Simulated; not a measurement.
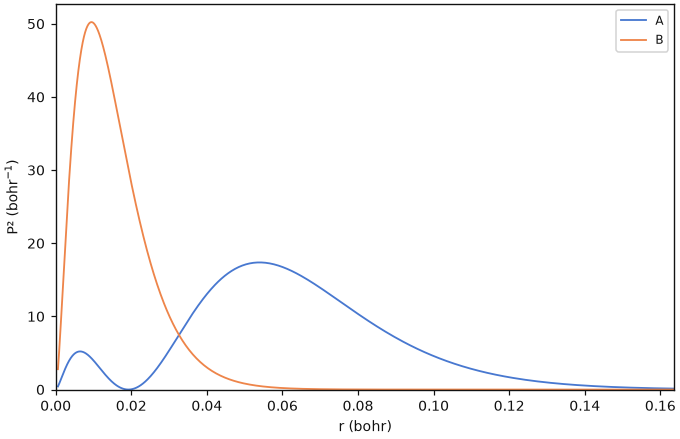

System: Po⁸⁰⁺ (Z = 84, 4 electrons), configuration [He] 2s2. Method: scalar-relativistic Kohn-Sham, r2SCAN, spin-polarised, spherical densities, finite nucleus; computed with the in-house radial solver.

The plot shows the radial probability densities P² of 2s and 1s.

### Which curve belongs to which orbital?

A is 2s; B is 1s. 1s: outer maximum at 0.00946 bohr, ⟨r⟩ = 0.0155 bohr, 0 nodes, eigenvalue −103.9 keV; 2s: outer maximum at 0.0539 bohr, ⟨r⟩ = 0.0630 bohr, 1 node, eigenvalue −25.93 keV.

Run time: the run behind this took 0.07 s of wall time on one thread (processor not recorded).
